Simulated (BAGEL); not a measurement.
**triplet BSiNH6O at 4 levels**

Aim: a comparison of 4 runs (UHF/STO-3G, ROHF/6-31G*, UHF/6-31G*, ROHF/def2-SVP) of triplet BSiNH6O. 

The calculation is run with BAGEL 1.2.2.

2 further runs of the same task are left out: 2 set aside as unsound or not needed.

**1. The structure to begin with**

The species is BSiNH6O (10 atoms), meant as a triplet with charge 0. As SMILES of the parent species, `NBO[SiH3]`. The coordinates come from a PBE0-D4/def2-TZVP relaxation. This is one conformer, not always the lowest. That shape belongs to the parent species and isn't relaxed for this state.

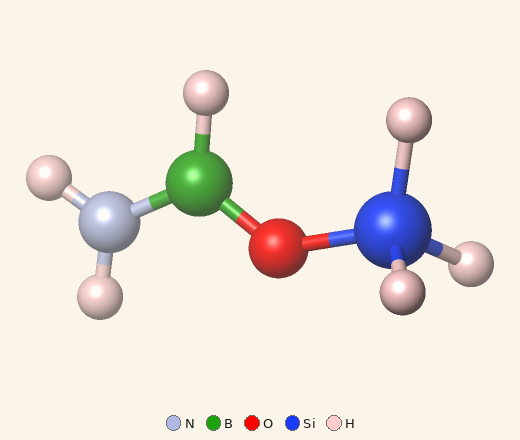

The structure, seen from a chosen angle (nitrogen light blue, boron green, oxygen red, silicon blue, hydrogen pink).

**2. A single-point energy at UHF/STO-3G (density fitting with qzvpp-jkfit) (run 1)**

input.json

```json
{ "bagel": [

{
  "title": "molecule",
  "basis": "sto-3g",
  "df_basis": "qzvpp-jkfit",
  "angstrom": "true",
  "geometry": [
    { "atom": "N", "xyz": [   -1.386100,    1.603800,   -0.346500 ] },
    { "atom": "B", "xyz": [   -0.205000,    0.862600,   -0.300600 ] },
    { "atom": "O", "xyz": [   -0.228700,   -0.407700,    0.212700 ] },
    { "atom": "Si", "xyz": [    0.936300,   -1.545100,    0.418500 ] },
    { "atom": "H", "xyz": [   -1.425000,    2.537300,   -0.712000 ] },
    { "atom": "H", "xyz": [   -2.265800,    1.244400,   -0.015900 ] },
    { "atom": "H", "xyz": [    0.817400,    1.344200,   -0.710600 ] },
    { "atom": "H", "xyz": [    1.027100,   -1.884200,    1.861000 ] },
    { "atom": "H", "xyz": [    0.560400,   -2.761900,   -0.344400 ] },
    { "atom": "H", "xyz": [    2.252600,   -1.044600,   -0.059300 ] }
  ]
},
{ "title": "uhf", "nopen": 2 },
{ "title": "print", "file": "orbitals.molden", "orbitals": "true" }

]}
```

The run is started by

```console
$ BAGEL_NUM_THREADS=1 BAGEL input.json > input.out
```

Standard output:

```text
* using 1 threads per process

  ===============================================================
  ===============================================================

  *** Geometry ***

  { "atom" : "N", "xyz" : [     -2.619349,      3.030743,     -0.654790 ] },
  { "atom" : "B", "xyz" : [     -0.387394,      1.630078,     -0.568052 ] },
  { "atom" : "O", "xyz" : [     -0.432180,     -0.770441,      0.401945 ] },
  { "atom" : "Si", "xyz" : [      1.769351,     -2.919816,      0.790850 ] },
  { "atom" : "H", "xyz" : [     -2.692860,      4.794802,     -1.345485 ] },
  { "atom" : "H", "xyz" : [     -4.281741,      2.351575,     -0.030047 ] },
  { "atom" : "H", "xyz" : [      1.544662,      2.540170,     -1.342839 ] },
  { "atom" : "H", "xyz" : [      1.940938,     -3.560622,      3.516780 ] },
  { "atom" : "H", "xyz" : [      1.059003,     -5.219235,     -0.650822 ] },
  { "atom" : "H", "xyz" : [      4.256797,     -1.974008,     -0.112061 ] },

  Number of auxiliary basis functions:      465

  Since a DF basis is specified, we compute 2- and 3-index integrals:
    o Being stored without compression. Storage requirement is 0.003 GB

  Number of basis functions:       30
  Number of electrons      :       40

    * METHOD: MOLECULE                             0.13

  *** Open-shell HF ***

  === Nuclear Repulsion ===
   154.8060623085

      * DIIS with orbital gradients will be used.

  === UHF iteration (sto-3g) ===
      0       -440.80370921          0.02719309           0.03
      1       -440.87051066          0.00946570           0.03
      2       -440.87896459          0.00476205           0.03
      3       -440.88089266          0.00128705           0.03
      4       -440.88178821          0.00093353           0.03
      5       -440.88229349          0.00076033           0.03
      6       -440.88286897          0.00023128           0.03
      7       -440.88290221          0.00013939           0.03
      8       -440.88290778          0.00002186           0.03
      9       -440.88290919          0.00000821           0.03
     10       -440.88290954          0.00000097           0.03
     11       -440.88290966          0.00000036           0.03
     12       -440.88290968          0.00000012           0.03
     13       -440.88290968          0.00000004           0.03
     14       -440.88290968          0.00000002           0.03
     15       -440.88290968          0.00000001           0.03
    * SCF iteration converged.

    * S^2 (UHF) is 2.0164

    * Permanent dipole moment:
           (    1.702592,    -1.084704,     0.073323) a.u.

    * METHOD: UHF                                  0.51

    * METHOD: PRINT                                0.00

  ===============================================================
```

Wall time 0.8 s (1 thread of Arm Neoverse V2, shared host); peak memory 0.081 GiB.

**3. A single-point energy at ROHF/6-31G(d) (density fitting with qzvpp-jkfit, spherical functions) (run 2)**

job.json

```json
{ "bagel": [

{
  "title": "molecule",
  "basis": "6-31gs.json",
  "df_basis": "qzvpp-jkfit",
  "angstrom": true,
  "geometry": [
    { "atom": "N", "xyz": [   -1.386100,    1.603800,   -0.346500 ] },
    { "atom": "B", "xyz": [   -0.205000,    0.862600,   -0.300600 ] },
    { "atom": "O", "xyz": [   -0.228700,   -0.407700,    0.212700 ] },
    { "atom": "Si", "xyz": [    0.936300,   -1.545100,    0.418500 ] },
    { "atom": "H", "xyz": [   -1.425000,    2.537300,   -0.712000 ] },
    { "atom": "H", "xyz": [   -2.265800,    1.244400,   -0.015900 ] },
    { "atom": "H", "xyz": [    0.817400,    1.344200,   -0.710600 ] },
    { "atom": "H", "xyz": [    1.027100,   -1.884200,    1.861000 ] },
    { "atom": "H", "xyz": [    0.560400,   -2.761900,   -0.344400 ] },
    { "atom": "H", "xyz": [    2.252600,   -1.044600,   -0.059300 ] }
  ]
},
{ "title": "rohf", "nopen": 2 },
{ "title": "print", "file": "orbitals.molden", "orbitals": true }

]}
```

The basis set 6-31G* is read from a file made from the Basis Set Exchange's data (not shown).

The run is started by

```console
$ BAGEL_NUM_THREADS=1 BAGEL job.json > job.out
```

Standard output:

```text
* using 1 threads per process

  ===============================================================
  ===============================================================

  *** Geometry ***

  { "atom" : "N", "xyz" : [     -2.619349,      3.030743,     -0.654790 ] },
  { "atom" : "B", "xyz" : [     -0.387394,      1.630078,     -0.568052 ] },
  { "atom" : "O", "xyz" : [     -0.432180,     -0.770441,      0.401945 ] },
  { "atom" : "Si", "xyz" : [      1.769351,     -2.919816,      0.790850 ] },
  { "atom" : "H", "xyz" : [     -2.692860,      4.794802,     -1.345485 ] },
  { "atom" : "H", "xyz" : [     -4.281741,      2.351575,     -0.030047 ] },
  { "atom" : "H", "xyz" : [      1.544662,      2.540170,     -1.342839 ] },
  { "atom" : "H", "xyz" : [      1.940938,     -3.560622,      3.516780 ] },
  { "atom" : "H", "xyz" : [      1.059003,     -5.219235,     -0.650822 ] },
  { "atom" : "H", "xyz" : [      4.256797,     -1.974008,     -0.112061 ] },

  Number of auxiliary basis functions:      465

  Since a DF basis is specified, we compute 2- and 3-index integrals:
    o Being stored without compression. Storage requirement is 0.019 GB

  Number of basis functions:       72
  Number of electrons      :       40

    * METHOD: MOLECULE                             0.18

  *** Open-shell HF ***

  === Nuclear Repulsion ===
   154.8060623085

      * DIIS with orbital gradients will be used.

  === ROHF iteration (6-31gs.json) ===
      0       -445.67827641          0.06124921           0.08
      1       -445.49852091          0.07667748           0.08
      2       -445.43469357          0.07676176           0.08
      3       -446.23706134          0.01325898           0.08
      4       -446.26733577          0.00549552           0.08
      5       -446.27566390          0.00188714           0.08
      6       -446.27674680          0.00069383           0.08
      7       -446.27697064          0.00030262           0.08
      8       -446.27703564          0.00011274           0.08
      9       -446.27705185          0.00002873           0.08
     10       -446.27706066          0.00000766           0.08
     11       -446.27706134          0.00000267           0.08
     12       -446.27706169          0.00000166           0.08
     13       -446.27706172          0.00000101           0.08
     14       -446.27706173          0.00000058           0.08
     15       -446.27706174          0.00000036           0.08
     16       -446.27706175          0.00000017           0.08
     17       -446.27706175          0.00000008           0.07
     18       -446.27706176          0.00000003           0.08
     19       -446.27706175          0.00000002           0.08
     20       -446.27706175          0.00000001           0.08
    * SCF iteration converged.

    * S^2 (ROHF) is 2.0000

    * Permanent dipole moment:
           (    1.898938,    -1.408744,     0.161240) a.u.

    * METHOD: ROHF                                 1.72

    * METHOD: PRINT                                0.01

  ===============================================================
```

It took 2.1 s on 1 thread of Arm Neoverse V2, shared host; peak memory 0.098 GiB.

**4. A single-point energy at UHF/6-31G(d) (density fitting with qzvpp-jkfit, spherical functions) (run 3)**

input.json

```json
{ "bagel": [

{
  "title": "molecule",
  "basis": "6-31gs.json",
  "df_basis": "qzvpp-jkfit",
  "angstrom": "true",
  "geometry": [
    { "atom": "N", "xyz": [      -1.386100,       1.603800,      -0.346500 ] },
    { "atom": "B", "xyz": [      -0.205000,       0.862600,      -0.300600 ] },
    { "atom": "O", "xyz": [      -0.228700,      -0.407700,       0.212700 ] },
    { "atom": "Si", "xyz": [       0.936300,      -1.545100,       0.418500 ] },
    { "atom": "H", "xyz": [      -1.425000,       2.537300,      -0.712000 ] },
    { "atom": "H", "xyz": [      -2.265800,       1.244400,      -0.015900 ] },
    { "atom": "H", "xyz": [       0.817400,       1.344200,      -0.710600 ] },
    { "atom": "H", "xyz": [       1.027100,      -1.884200,       1.861000 ] },
    { "atom": "H", "xyz": [       0.560400,      -2.761900,      -0.344400 ] },
    { "atom": "H", "xyz": [       2.252600,      -1.044600,      -0.059300 ] }
  ]
},

{ "title": "uhf", "charge": 0, "nopen": 2 },

{ "title": "print", "file": "orbitals.molden", "orbitals": "true" }

]}
```

The basis set 6-31G* is read from a file made from the Basis Set Exchange's data (not shown).

The run is started by

```console
$ BAGEL_NUM_THREADS=1 BAGEL input.json > input.out
```

Standard output:

```text
* using 1 threads per process

  ===============================================================
  ===============================================================

  *** Geometry ***

  { "atom" : "N", "xyz" : [     -2.619349,      3.030743,     -0.654790 ] },
  { "atom" : "B", "xyz" : [     -0.387394,      1.630078,     -0.568052 ] },
  { "atom" : "O", "xyz" : [     -0.432180,     -0.770441,      0.401945 ] },
  { "atom" : "Si", "xyz" : [      1.769351,     -2.919816,      0.790850 ] },
  { "atom" : "H", "xyz" : [     -2.692860,      4.794802,     -1.345485 ] },
  { "atom" : "H", "xyz" : [     -4.281741,      2.351575,     -0.030047 ] },
  { "atom" : "H", "xyz" : [      1.544662,      2.540170,     -1.342839 ] },
  { "atom" : "H", "xyz" : [      1.940938,     -3.560622,      3.516780 ] },
  { "atom" : "H", "xyz" : [      1.059003,     -5.219235,     -0.650822 ] },
  { "atom" : "H", "xyz" : [      4.256797,     -1.974008,     -0.112061 ] },

  Number of auxiliary basis functions:      465

  Since a DF basis is specified, we compute 2- and 3-index integrals:
    o Being stored without compression. Storage requirement is 0.019 GB

  Number of basis functions:       72
  Number of electrons      :       40

    * METHOD: MOLECULE                             0.18

  *** Open-shell HF ***

  === Nuclear Repulsion ===
   154.8060623085

      * DIIS with orbital gradients will be used.

  === UHF iteration (6-31gs.json) ===
      0       -445.67827641          0.06124921           0.07
      1       -445.49844740          0.07659490           0.08
      2       -445.44229196          0.07667027           0.08
      3       -446.24172823          0.01277544           0.08
      4       -446.27346609          0.00540236           0.08
      5       -446.28359980          0.00180493           0.08
      6       -446.28484967          0.00067234           0.08
      7       -446.28527115          0.00029743           0.08
      8       -446.28539142          0.00012914           0.08
      9       -446.28542358          0.00003887           0.08
     10       -446.28542712          0.00001056           0.08
     11       -446.28542757          0.00000283           0.08
     12       -446.28542763          0.00000162           0.08
     13       -446.28542765          0.00000080           0.08
     14       -446.28542765          0.00000036           0.08
     15       -446.28542765          0.00000018           0.07
     16       -446.28542765          0.00000011           0.08
     17       -446.28542765          0.00000006           0.08
     18       -446.28542765          0.00000003           0.08
     19       -446.28542765          0.00000001           0.08
     20       -446.28542765          0.00000001           0.08
    * SCF iteration converged.

    * S^2 (UHF) is 2.0219

    * Permanent dipole moment:
           (    1.889519,    -1.401879,     0.160447) a.u.

    * METHOD: UHF                                  1.72

    * METHOD: PRINT                                0.01

  ===============================================================
```

Wall time 2.1 s (1 thread of Arm Neoverse V2, shared host); peak memory 0.099 GiB.

**5. A single-point energy at ROHF/def2-SVP (density fitting with qzvpp-jkfit) (run 4)**

input.json: that of step 4 with these lines changed.

```diff
@@ -4,5 +4,5 @@
   "title": "molecule",
-  "basis": "6-31gs.json",
+  "basis": "svp",
   "df_basis": "qzvpp-jkfit",
-  "angstrom": "true",
+  "angstrom": true,
   "geometry": [
@@ -21,5 +21,5 @@
 
-{ "title": "uhf", "charge": 0, "nopen": 2 },
+{ "title": "rohf", "charge": 0, "nopen": 2 },
 
-{ "title": "print", "file": "orbitals.molden", "orbitals": "true" }
+{ "title": "print", "file": "orbitals.molden", "orbitals": true }
```

The run is started by

```console
$ BAGEL_NUM_THREADS=1 BAGEL input.json > input.out
```

Standard output:

```text
* using 1 threads per process

  ===============================================================
  ===============================================================

  *** Geometry ***

  { "atom" : "N", "xyz" : [     -2.619349,      3.030743,     -0.654790 ] },
  { "atom" : "B", "xyz" : [     -0.387394,      1.630078,     -0.568052 ] },
  { "atom" : "O", "xyz" : [     -0.432180,     -0.770441,      0.401945 ] },
  { "atom" : "Si", "xyz" : [      1.769351,     -2.919816,      0.790850 ] },
  { "atom" : "H", "xyz" : [     -2.692860,      4.794802,     -1.345485 ] },
  { "atom" : "H", "xyz" : [     -4.281741,      2.351575,     -0.030047 ] },
  { "atom" : "H", "xyz" : [      1.544662,      2.540170,     -1.342839 ] },
  { "atom" : "H", "xyz" : [      1.940938,     -3.560622,      3.516780 ] },
  { "atom" : "H", "xyz" : [      1.059003,     -5.219235,     -0.650822 ] },
  { "atom" : "H", "xyz" : [      4.256797,     -1.974008,     -0.112061 ] },

  Number of auxiliary basis functions:      465

  Since a DF basis is specified, we compute 2- and 3-index integrals:
    o Being stored without compression. Storage requirement is 0.030 GB

  Number of basis functions:       90
  Number of electrons      :       40

    * METHOD: MOLECULE                             0.18

  *** Open-shell HF ***

  === Nuclear Repulsion ===
   154.8060623085

      * DIIS with orbital gradients will be used.

  === ROHF iteration (svp) ===
      0       -445.51055704          0.04990714           0.10
      1       -445.27237351          0.06828944           0.10
      2       -445.23994314          0.06693810           0.10
      3       -446.05318984          0.01122956           0.10
      4       -446.08637270          0.00506018           0.10
      5       -446.09556053          0.00180459           0.10
      6       -446.09677462          0.00063979           0.10
      7       -446.09699818          0.00024243           0.10
      8       -446.09705551          0.00009789           0.10
      9       -446.09706834          0.00002309           0.10
     10       -446.09707623          0.00000673           0.10
     11       -446.09707795          0.00000216           0.10
     12       -446.09707808          0.00000129           0.10
     13       -446.09707815          0.00000047           0.10
     14       -446.09707816          0.00000014           0.10
     15       -446.09707819          0.00000007           0.10
     16       -446.09707819          0.00000005           0.10
     17       -446.09707819          0.00000003           0.10
     18       -446.09707819          0.00000002           0.10
     19       -446.09707820          0.00000001           0.10
     20       -446.09707820          0.00000001           0.10
    * SCF iteration converged.

    * S^2 (ROHF) is 2.0000

    * Permanent dipole moment:
           (    1.923465,    -1.393297,     0.150044) a.u.

    * METHOD: ROHF                                 2.27

    * METHOD: PRINT                                0.01

  ===============================================================
```

Run time: 2.6 s. Hardware: 1 thread of Arm Neoverse V2, shared host; peak memory 0.12 GiB.

**6. Overview of the runs**

| run | level | energy (Eh) | dipole moment (D) | ⟨S²⟩ | wall time |
| --- | --- | --- | --- | --- | --- |
| 1 | UHF/STO-3G (density fitting with qzvpp-jkfit) | -440.882910 | 5.13 | 2.016 | 0.8 s |
| 2 | ROHF/6-31G* (density fitting with qzvpp-jkfit, spherical functions) | -446.277062 | 6.02 | 2.000 | 2.1 s |
| 3 | UHF/6-31G* (density fitting with qzvpp-jkfit, spherical functions) | -446.285428 | 5.99 | 2.022 | 2.1 s |
| 4 | ROHF/def2-SVP (density fitting with qzvpp-jkfit) | -446.097078 | 6.05 | 2.000 | 2.6 s |

**7. Summary of results**

```
            quantity          value
 run 4: total energy  -446.09708 Eh
run 4: dipole moment         6.05 D
         run 4: ⟨S²⟩          2.000
```

What this shows: The dipole moment (its size) runs from 5.13 D (UHF/STO-3G) to 6.05 D (ROHF/def2-SVP). The two ends differ in method and basis. In run 1 the basis is minimal, so the values are rough. All runs together took 7.6 s, the longest 2.6 s.
